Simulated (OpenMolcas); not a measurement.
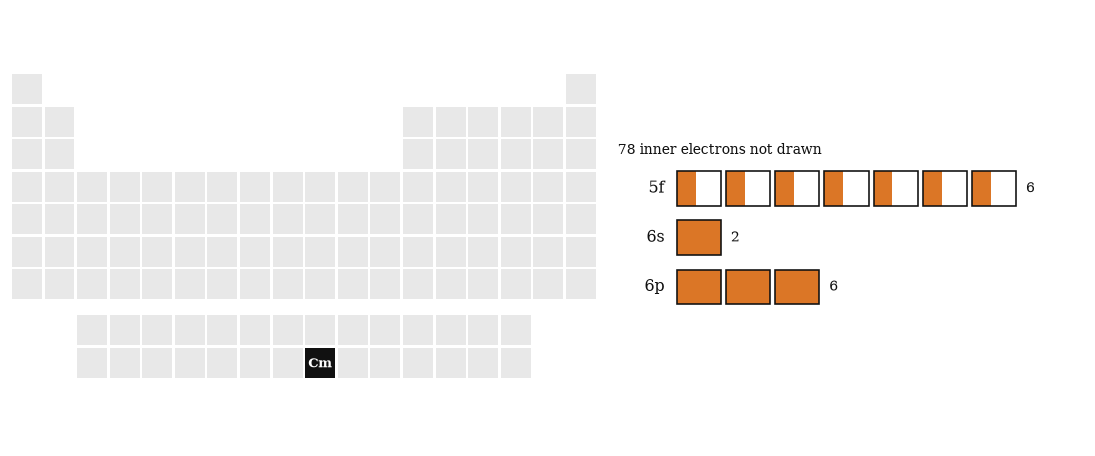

Left, the place of curium in the periodic table; right, the outer shells of the leading configuration of the lowest level: a box for each of the 2l + 1 orbitals, shaded by the share of the shell that is filled, with the electron count at the right.

Run report: Cm⁴⁺, multiconfigurational calculation (part 1 of 2)

- system: Cm⁴⁺, among 8 point charges of −0.5 e at 2.57 Å, cube (Oh), whose field is part of the energies.
- method: state-averaged CASSCF, active space 6 electrons in the shell 5f, basis ANO-RCC-VTZP, DKH2 scalar Hamiltonian, spin-orbit coupling by RASSI with atomic mean-field integrals (OpenMolcas)

The program's output (extracts):
```
--- SEWARD ---
Basis set label: CM.ANO-RCC...9S8P6D4F2G1H.

      Electronic valence basis set:
      ------------------
      Associated Effective Charge  96.000000 au
      Associated Actual Charge     96.000000 au
      Nuclear Model: Point charge

      Shell  nPrim  nBasis  Cartesian Spherical Contaminant
         s      26       9        X
         p      23       8        X
         d      17       6                 X
         f      13       4                 X
         g       5       2                 X
         h       3       1                 X
                  Relativistic Douglas-Kroll-Hess integrals:
                    - DKH order of Hamiltonian: 2
                    - DKH order of Properties : 0
                  Atomic mean-field integrals
--- RASSCF ---
Wave function specifications:
      -----------------------------

      Number of closed shell electrons          86
      Number of electrons in active shells       6
      Max number of holes in RAS1 space          0
      Max nr of electrons in RAS3 space          0
      Number of inactive orbitals               43
      Number of active orbitals                  7
      Number of secondary orbitals              70
      Spin quantum number                      3.0
      State symmetry                             1
Orbital specifications:
      -----------------------

      Symmetry species                           1   2
                                                ag  au
      Frozen orbitals                            0   0
      Inactive orbitals                         21  22
      Active orbitals                            0   7
      RAS1 orbitals                              0   0
      RAS2 orbitals                              0   7
      RAS3 orbitals                              0   0
      Secondary orbitals                        36  34
      Deleted orbitals                           0   0
      Number of basis functions                 57  63
      Number of CSFs                             7
      Number of root(s) required                 7
      Iter CI   SX   CI       RASSCF       Energy    max ROT     max BLB   max BLB  Level Ln srch  Step   QN
          iter iter root      energy       change     param      element    value   shift minimum  type update
 Nr of preliminary CI iterations:   1
      Total energies have been shifted. Add               -31000.00 au
        1   1   10    0  -191.58164110    0.00E+00   1.06E-01*  21  22 1  4.09E-01*  0.00   0.00    SX    NO
        2   1   11    0  -191.75472684   -1.73E-01*  5.74E-02   21  24 1 -1.85E-01*  0.00   0.00    SX    NO
        3   1   10    0  -191.78015675   -2.54E-02*  4.36E-02   21  24 1  1.14E-01*  0.00   0.00    SX    NO
        4   1   11    0  -191.79284765   -1.27E-02*  3.32E-02   21  24 1 -8.74E-02*  0.00   0.00    SX    NO
        5   1   10    0  -191.79865452   -5.81E-03*  1.33E-02   21  24 1  6.45E-02*  0.00   0.57    LS   YES
        6   1    9    0  -191.80672294   -8.07E-03*  1.79E-03   17  31 1 -3.88E-03*  0.00   1.08    QN   YES
        7   1    7    0  -191.80677551   -5.26E-05* -1.19E-04   26  49 2 -2.10E-04*  0.00   0.96    QN   YES
        8   1    6    0  -191.80677579   -2.81E-07*  2.45E-05   15  24 1  5.90E-05   0.00   0.90    QN   YES
        9   1    5    0  -191.80677579   -6.60E-09   6.54E-06   21  24 1 -4.69E-06   0.00   0.96    QN   YES
      Convergence after  9 iterations
       10   1    5    0  -191.80677579   -1.09E-10   6.54E-06   13  49 2  1.69E-06   0.00   0.96    QN   YES
      Natural orbitals and occupation numbers for root  1
      sym 2:   1.000000  -0.000000   1.000000   1.000000   1.000000   1.000000   1.000000
      Natural orbitals and occupation numbers for root  2
      sym 2:   1.000000   1.000000   1.000000   1.000000   0.000000   1.000000   1.000000
      Natural orbitals and occupation numbers for root  3
      sym 2:   1.000000   1.000000   1.000000   1.000000   1.000000   0.000000   1.000000
::    RASSCF root number  1 Total energy: -31191.80761728
::    RASSCF root number  2 Total energy: -31191.80679100
::    RASSCF root number  3 Total energy: -31191.80679100
::    RASSCF root number  4 Total energy: -31191.80679100
::    RASSCF root number  5 Total energy: -31191.80648009
::    RASSCF root number  6 Total energy: -31191.80648009
::    RASSCF root number  7 Total energy: -31191.80648009
--- RASSCF ---
Wave function specifications:
      -----------------------------

      Number of closed shell electrons          86
      Number of electrons in active shells       6
      Max number of holes in RAS1 space          0
      Max nr of electrons in RAS3 space          0
      Number of inactive orbitals               43
      Number of active orbitals                  7
      Number of secondary orbitals              70
      Spin quantum number                      2.0
      State symmetry                             1
Orbital specifications:
      -----------------------

      Symmetry species                           1   2
                                                ag  au
      Frozen orbitals                            0   0
      Inactive orbitals                         21  22
      Active orbitals                            0   7
      RAS1 orbitals                              0   0
      RAS2 orbitals                              0   7
      RAS3 orbitals                              0   0
      Secondary orbitals                        36  34
      Deleted orbitals                           0   0
      Number of basis functions                 57  63
      Number of CSFs                           140
      Number of root(s) required               140
      Iter CI   SX   CI       RASSCF       Energy    max ROT     max BLB   max BLB  Level Ln srch  Step   QN
          iter iter root      energy       change     param      element    value   shift minimum  type update
 Nr of preliminary CI iterations:   1
        1   1    0    0-31191.62865040    0.00E+00   0.00E+00   26  42 2 -1.19E-02*  0.00   0.00    SX    NO
      Natural orbitals and occupation numbers for root  1
      sym 2:   0.790013   0.799049   0.935562   0.787673   0.869724   0.937129   0.880850
      Natural orbitals and occupation numbers for root  2
      sym 2:   0.849944   0.799049   0.801520   0.946276   0.858928   0.797789   0.946493
      Natural orbitals and occupation numbers for root  3
      sym 2:   0.782756   0.816578   0.873147   0.925273   0.911078   0.913071   0.778097
::    RASSCF root number  1 Total energy: -31191.71488758
::    RASSCF root number  2 Total energy: -31191.71488758
::    RASSCF root number  3 Total energy: -31191.71465915
::    RASSCF root number  4 Total energy: -31191.71465915
::    RASSCF root number  5 Total energy: -31191.71465915
::    RASSCF root number  6 Total energy: -31191.70420621
::    RASSCF root number  7 Total energy: -31191.70419773
::    RASSCF root number  8 Total energy: -31191.70419773
::    RASSCF root number  9 Total energy: -31191.70419773
::    RASSCF root number 10 Total energy: -31191.70419328
::    RASSCF root number 11 Total energy: -31191.70419328
::    RASSCF root number 12 Total energy: -31191.70355253
::    RASSCF root number 13 Total energy: -31191.70355253
::    RASSCF root number 14 Total energy: -31191.70355253
::    RASSCF root number 15 Total energy: -31191.70345931
::    RASSCF root number 16 Total energy: -31191.70345931
::    RASSCF root number 17 Total energy: -31191.70345931
::    RASSCF root number 18 Total energy: -31191.70326090
::    RASSCF root number 19 Total energy: -31191.70326090
::    RASSCF root number 20 Total energy: -31191.70322136
::    RASSCF root number 21 Total energy: -31191.70322136
::    RASSCF root number 22 Total energy: -31191.70322136
::    RASSCF root number 23 Total energy: -31191.69857182
::    RASSCF root number 24 Total energy: -31191.69857182
::    RASSCF root number 25 Total energy: -31191.69857182
::    RASSCF root number 26 Total energy: -31191.69833751
::    RASSCF root number 27 Total energy: -31191.69833751
::    RASSCF root number 28 Total energy: -31191.69818818
::    RASSCF root number 29 Total energy: -31191.69818818
::    RASSCF root number 30 Total energy: -31191.69818818
--- RASSCF ---
Wave function specifications:
      -----------------------------

      Number of closed shell electrons          86
      Number of electrons in active shells       6
      Max number of holes in RAS1 space          0
      Max nr of electrons in RAS3 space          0
      Number of inactive orbitals               43
      Number of active orbitals                  7
      Number of secondary orbitals              70
      Spin quantum number                      1.0
      State symmetry                             1
Orbital specifications:
      -----------------------

      Symmetry species                           1   2
                                                ag  au
      Frozen orbitals                            0   0
      Inactive orbitals                         21  22
      Active orbitals                            0   7
      RAS1 orbitals                              0   0
      RAS2 orbitals                              0   7
      RAS3 orbitals                              0   0
      Secondary orbitals                        36  34
      Deleted orbitals                           0   0
      Number of basis functions                 57  63
      Number of CSFs                           588
      Number of root(s) required               162
      Iter CI   SX   CI       RASSCF       Energy    max ROT     max BLB   max BLB  Level Ln srch  Step   QN
          iter iter root      energy       change     param      element    value   shift minimum  type update
 Nr of preliminary CI iterations:   1
        1   1    0    0-31191.61893184    0.00E+00   0.00E+00   26  42 2 -1.33E-02*  0.00   0.00    SX    NO
      Natural orbitals and occupation numbers for root  1
      sym 2:   0.875008   0.824011   0.851115   0.847929   0.873120   0.872375   0.856442
      Natural orbitals and occupation numbers for root  2
      sym 2:   0.874934   0.824149   0.871957   0.854004   0.856540   0.873967   0.844449
      Natural orbitals and occupation numbers for root  3
      sym 2:   0.871773   0.824107   0.873816   0.852931   0.845266   0.875002   0.857105
::    RASSCF root number  1 Total energy: -31191.63782908
::    RASSCF root number  2 Total energy: -31191.63782908
::    RASSCF root number  3 Total energy: -31191.63782908
::    RASSCF root number  4 Total energy: -31191.63630036
::    RASSCF root number  5 Total energy: -31191.63630036
::    RASSCF root number  6 Total energy: -31191.63630036
::    RASSCF root number  7 Total energy: -31191.63626880
::    RASSCF root number  8 Total energy: -31191.63626880
::    RASSCF root number  9 Total energy: -31191.63624351
::    RASSCF root number 10 Total energy: -31191.63624351
::    RASSCF root number 11 Total energy: -31191.63624351
::    RASSCF root number 12 Total energy: -31191.63622430
::    RASSCF root number 13 Total energy: -31191.63622430
::    RASSCF root number 14 Total energy: -31191.63622430
::    RASSCF root number 15 Total energy: -31191.63621954
::    RASSCF root number 16 Total energy: -31191.63607092
::    RASSCF root number 17 Total energy: -31191.63607092
::    RASSCF root number 18 Total energy: -31191.63607092
::    RASSCF root number 19 Total energy: -31191.63606171
::    RASSCF root number 20 Total energy: -31191.63606171
::    RASSCF root number 21 Total energy: -31191.63587259
::    RASSCF root number 22 Total energy: -31191.63587259
::    RASSCF root number 23 Total energy: -31191.63587259
::    RASSCF root number 24 Total energy: -31191.63586963
::    RASSCF root number 25 Total energy: -31191.63586963
::    RASSCF root number 26 Total energy: -31191.63586963
::    RASSCF root number 27 Total energy: -31191.63239256
::    RASSCF root number 28 Total energy: -31191.63239256
::    RASSCF root number 29 Total energy: -31191.63239256
::    RASSCF root number 30 Total energy: -31191.63235737
--- RASSCF ---
Wave function specifications:
      -----------------------------

      Number of closed shell electrons          86
      Number of electrons in active shells       6
      Max number of holes in RAS1 space          0
      Max nr of electrons in RAS3 space          0
      Number of inactive orbitals               43
      Number of active orbitals                  7
      Number of secondary orbitals              70
      Spin quantum number                      0.0
      State symmetry                             1
Orbital specifications:
      -----------------------

      Symmetry species                           1   2
                                                ag  au
      Frozen orbitals                            0   0
      Inactive orbitals                         21  22
      Active orbitals                            0   7
      RAS1 orbitals                              0   0
      RAS2 orbitals                              0   7
      RAS3 orbitals                              0   0
      Secondary orbitals                        36  34
      Deleted orbitals                           0   0
      Number of basis functions                 57  63
      Number of CSFs                           490
      Number of root(s) required               162
      Iter CI   SX   CI       RASSCF       Energy    max ROT     max BLB   max BLB  Level Ln srch  Step   QN
          iter iter root      energy       change     param      element    value   shift minimum  type update
 Nr of preliminary CI iterations:   1
        1   1    0    0-31191.57642190    0.00E+00   0.00E+00   26  42 2 -1.62E-02*  0.00   0.00    SX    NO
      Natural orbitals and occupation numbers for root  1
      sym 2:   0.871647   0.829534   0.871647   0.851841   0.851841   0.871647   0.851841
      Natural orbitals and occupation numbers for root  2
      sym 2:   0.978102   0.429889   0.978102   0.878602   0.878602   0.978102   0.878602
      Natural orbitals and occupation numbers for root  3
      sym 2:   1.003715   0.305544   0.977583   0.708589   1.044185   0.963186   0.997197
::    RASSCF root number  1 Total energy: -31191.60354537
::    RASSCF root number  2 Total energy: -31191.60302852
::    RASSCF root number  3 Total energy: -31191.60302359
::    RASSCF root number  4 Total energy: -31191.60302359
::    RASSCF root number  5 Total energy: -31191.60302359
::    RASSCF root number  6 Total energy: -31191.60301881
::    RASSCF root number  7 Total energy: -31191.60301881
::    RASSCF root number  8 Total energy: -31191.60301881
::    RASSCF root number  9 Total energy: -31191.60301420
::    RASSCF root number 10 Total energy: -31191.60264757
::    RASSCF root number 11 Total energy: -31191.60264757
::    RASSCF root number 12 Total energy: -31191.60264757
::    RASSCF root number 13 Total energy: -31191.60262910
::    RASSCF root number 14 Total energy: -31191.60262910
::    RASSCF root number 15 Total energy: -31191.60258298
::    RASSCF root number 16 Total energy: -31191.60258298
::    RASSCF root number 17 Total energy: -31191.60258298
::    RASSCF root number 18 Total energy: -31191.60248793
::    RASSCF root number 19 Total energy: -31191.60248793
::    RASSCF root number 20 Total energy: -31191.60248793
::    RASSCF root number 21 Total energy: -31191.60240586
::    RASSCF root number 22 Total energy: -31191.60240586
::    RASSCF root number 23 Total energy: -31191.60239508
::    RASSCF root number 24 Total energy: -31191.60239508
::    RASSCF root number 25 Total energy: -31191.60239508
::    RASSCF root number 26 Total energy: -31191.60237979
::    RASSCF root number 27 Total energy: -31191.59690528
::    RASSCF root number 28 Total energy: -31191.59690528
::    RASSCF root number 29 Total energy: -31191.59690528
::    RASSCF root number 30 Total energy: -31191.59689107
```

(Continued in part 2.) Outcome of the run: converged.

The OpenMolcas run behind this took 3.2 min of wall time on one thread (processor not recorded). Command: `OMP_NUM_THREADS=1 MOLCAS_MEM=2252 MOLCAS_PROJECT=a pymolcas a.inp > a.log`.
